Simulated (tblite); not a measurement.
**Energy and gradient calculation of C3H7B**

C3H7B, SMILES BCC=C, computed with GFN2-xTB, U-SCC (tblite 0.8.0).

The geometry comes from this level: GFN2-xTB.

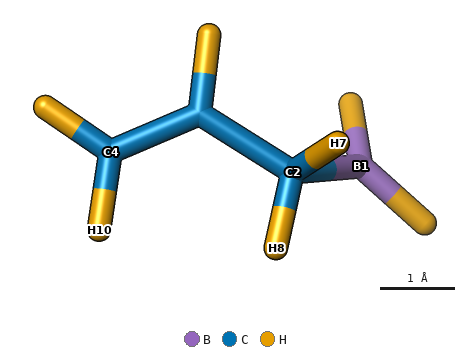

Fig. 1: The structure as given in the input (stick view, seen at a tilt; atoms are numbered from 1 in the order of the input).

The input (run.py):
```python
import json
import numpy as np
from ase.io import read
from tblite.ase import TBLite
from ase.units import kJ, mol as mol_
from ase.units import Debye

system = read("input.xyz")
start = system.get_positions()

system.calc = TBLite(method="GFN2-xTB", accuracy=0.1, spin_polarization=1.0)
print(f"E: {system.get_potential_energy() / (kJ / mol_):.6f} kJ/mol")
print(f"Dipole: {np.linalg.norm(system.get_dipole_moment()) / Debye:.4f} D")
for a, q in zip(system, system.get_charges()):
    print(f"{a.symbol}{a.index + 1} {q:+.4f}")
print("Forces (eV/angstrom):")
for a, F in zip(system, system.get_forces()):
    print(f"{a.symbol:<2} {F[0]:11.6f} {F[1]:11.6f} {F[2]:11.6f}")
json.dump(dict(energy=system.get_potential_energy(), forces=system.get_forces().tolist(), dipole=system.get_dipole_moment().tolist(), charges=system.get_charges().tolist(),
               symbols=system.get_chemical_symbols(), start=start.tolist(), final=system.positions.tolist()), open("results.json", "w"))
```

File input.xyz:
```
11

B     -1.448100     0.987290    -0.494720
C      0.084860     0.679690    -0.336120
C      0.441630    -0.367820     0.668150
C      1.065600    -1.495770     0.382640
H     -1.810830     1.603640    -1.419880
H     -2.219790     0.641120     0.311690
H      0.528850     1.631900    -0.014380
H      0.556890     0.447640    -1.294240
H      0.132950    -0.161590     1.685030
H      1.380900    -1.731030    -0.621710
H      1.287040    -2.235070     1.133550
```

Launch command:
```bash
python run.py
```

Output:
```
------------------------------------------------------------
  cycle        total energy    energy error   density error
------------------------------------------------------------
      1     -11.11245690332  -1.1304898E+01   1.9500079E-01
      2     -11.16252804510  -5.0071142E-02   1.2480463E-01
      3     -11.15473124633   7.7967988E-03   3.6791020E-02
      4     -11.16880650150  -1.4075255E-02   1.4977821E-02
      5     -11.17099766004  -2.1911585E-03   6.8073677E-03
      6     -11.17100025348  -2.5934397E-06   2.3516581E-03
      7     -11.17113784032  -1.3758684E-04   7.3205542E-04
      8     -11.17114369582  -5.8554985E-06   2.2814627E-04
      9     -11.17114379356  -9.7740193E-08   1.0543301E-04
     10     -11.17114398196  -1.8839325E-07   2.6967086E-05
     11     -11.17114399505  -1.3098500E-08   2.5380525E-06
     12     -11.17114399507  -1.9005242E-11   1.0491270E-06
------------------------------------------------------------

 total:                                   0.010 sec
E: -29329.834524 kJ/mol
Dipole: 0.6942 D
B1 +0.2458
C2 -0.1377
C3 -0.0275
C4 -0.1012
H5 -0.0900
H6 -0.0863
H7 +0.0642
H8 +0.0480
H9 +0.0280
H10 +0.0281
H11 +0.0285
Forces (eV/angstrom):
B     0.001249   -0.000448   -0.001731
C     0.002834    0.001090   -0.000887
C     0.001025   -0.008683   -0.004081
C    -0.005772    0.003445   -0.004643
H     0.001987    0.000732   -0.000200
H    -0.000750   -0.002843    0.002725
H     0.001276    0.000667   -0.000882
H    -0.003839    0.000838    0.002659
H     0.001029    0.001010   -0.000716
H     0.000124    0.003394    0.005466
H     0.000838    0.000797    0.002290
```

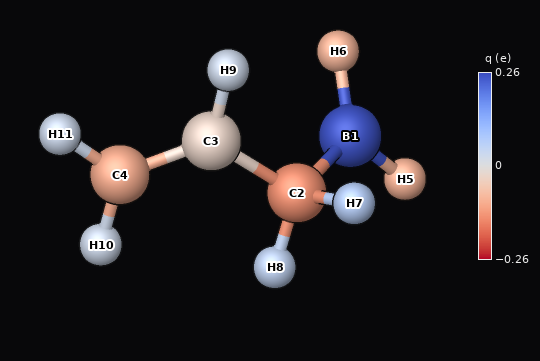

Fig. 2: Mulliken charges, as the colour of each atom (ball-and-stick view, seen at a tilt; atoms are numbered from 1 in the order of the input). By element: B +0.25, C −0.14 to −0.03 and H −0.09 to +0.06 e.

Key numbers:

```csv
quantity,value
outcome,converged
total energy,−11.171144 hartree
largest force,0.010 eV/Å
dipole moment,0.69 D
hardware,"1 thread of Intel Xeon @ 2.50GHz (Skylake/Cascade Lake), 189 GiB of memory available, shared host"
wall time,1.4 s
peak memory,0.087 GiB
```
